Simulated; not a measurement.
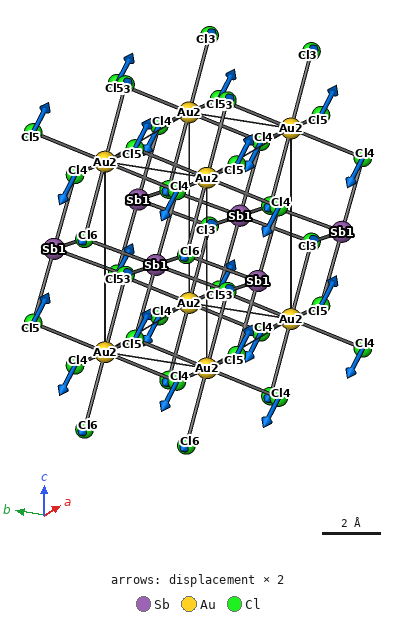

This is a relaxation of crystalline SbAuCl₄ (built on the CaPbI4-10 type type). The starting structure is drawn; blue arrows show the displacements (the part carried along by the change of the cell is left out), magnified 2 times.

A ball-and-stick model of the cell of the calculation, seen from a free direction.

Computed with DFT, PBEsol, plane waves, PAW.

Input
```yaml
crystal:
  lattice:
    - [6.32648448, 0.0, 0.0]
    - [0.0, 3.9542251, 0.0]
    - [-0.02534742, 0.0, 6.90518682]
  atoms:
    - { symbol: Sb, position: [0.0, 0.5, 0.5] }
    - { symbol: Au, position: [0.0, 0.0, 0.0] }
    - { symbol: Cl, position: [0.24347986, 0.0, 0.34162854] }
    - { symbol: Cl, position: [0.24946223, 0.5, 0.82432702] }
    - { symbol: Cl, position: [0.75053777, 0.5, 0.17567298] }
    - { symbol: Cl, position: [0.75652014, 0.0, 0.65837146] }
kpoints:
  mp_grid: { grid: [4, 6, 4] }
hamiltonian:
  xc: pbesol
scf:
  occupations: { method: fermi_dirac, width: 0.03 }
relax:
  f_tol: 0.01
  cell: {}
  max_steps: 120
output:
  write_density: true
  write_potential: true
  elf: true
  volumetric_format: npy
```

Run as
```bash
dft run input.yaml --threads 2 --pin off --max-ram 2211MiB --backend cpu --events-out ev --progress --plain --runs-dir out
```

Which element moves most?

Chlorine: up to 0.71 Å, against 0.00 Å for antimony.

Describe the change and its energy.

After 18 accepted moves (20 points after the start) the energy has fallen by 64.2 meV per atom. The largest force component goes from 0.76 to 0.00071 eV/Å. Pressure: −2.89 GPa at the start and 0.00 GPa at the end. The SCF was repeated twice at an unchanged geometry on a basis and grid sized afresh for the cell, which shifted the energy by 0.7 meV per atom at most. The largest moves relative to the cell, 0.71 Å, are those of Cl4 and Cl5. Cl4 goes along [−2 0 −1]. Sb and Au stay in place. Cell: a 6.326 → 6.389 Å (+1.0 %), b 3.954 → 3.876 Å (−2.0 %), c 6.905 → 7.673 Å (+11.1 %), β 90.2° → 73.6°. Volume +5.5 %. Near-neighbour distances that change, for instance: Au2–Cl3 2.813 → 3.568 Å, Au2–Cl4 2.808 → 2.568 Å, Sb1–Cl3 2.737 → 2.673 Å. Bond angles that change, for instance: Sb1–Cl4–Au2 91.7° → 110.4°, Au2–Cl4–Au2 89.5° → 98.0°, Cl4–Au2–Cl4 89.5° → 98.0°. The space group stays P2/m (No. 10). Cost: 2.5 min on 2 threads of Arm Neoverse V2 (shared host), peak memory 0.58 GiB.

Limits of the set-up: without a dispersion correction the spacing of layers or molecules that only dispersion holds together is unreliable.
